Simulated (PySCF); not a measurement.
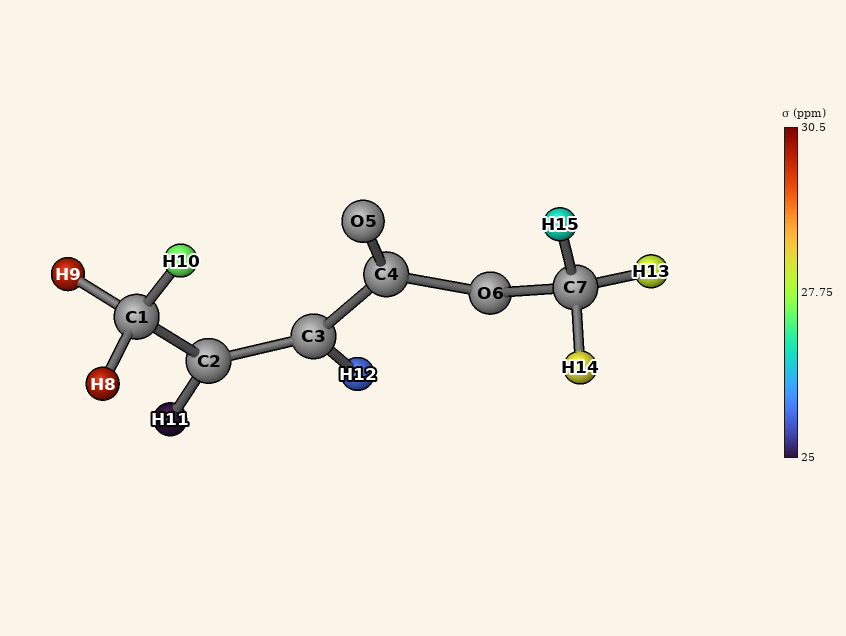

Atoms are coloured by their isotropic NMR shieldings (H only, the others grey). Geometry: an image of a reaction path computed with GFN2-xTB, not a minimum. Method: GIAO PBE0/pcSseg-1 NMR shielding, non-relativistic, gas phase (PySCF 2.14.0).

Which H atom is the most shielded (lowest chemical shift)?

H8 (30.08 ppm).

Which H atom is the least shielded (highest chemical shift)?

H11 (25.02 ppm).

How wide is the range of H shifts?

5.06 ppm.

Give the isotropic NMR shieldings of the H atoms atom by atom.

```json
{"atom": "H8", "σ (ppm)": "30.08"}
{"atom": "H9", "σ (ppm)": "30.03"}
{"atom": "H10", "σ (ppm)": "27.44"}
{"atom": "H11", "σ (ppm)": "25.02"}
{"atom": "H12", "σ (ppm)": "25.69"}
{"atom": "H13", "σ (ppm)": "28.06"}
{"atom": "H14", "σ (ppm)": "28.30"}
{"atom": "H15", "σ (ppm)": "26.77"}
```

The PBE0/pcSseg-1 NMR shielding run behind this (15 atoms in its input) needed 11 s of wall time on one thread of Intel Xeon 6975P-C, with a peak memory of 0.79 GiB. The host was shared, so the time is rough.
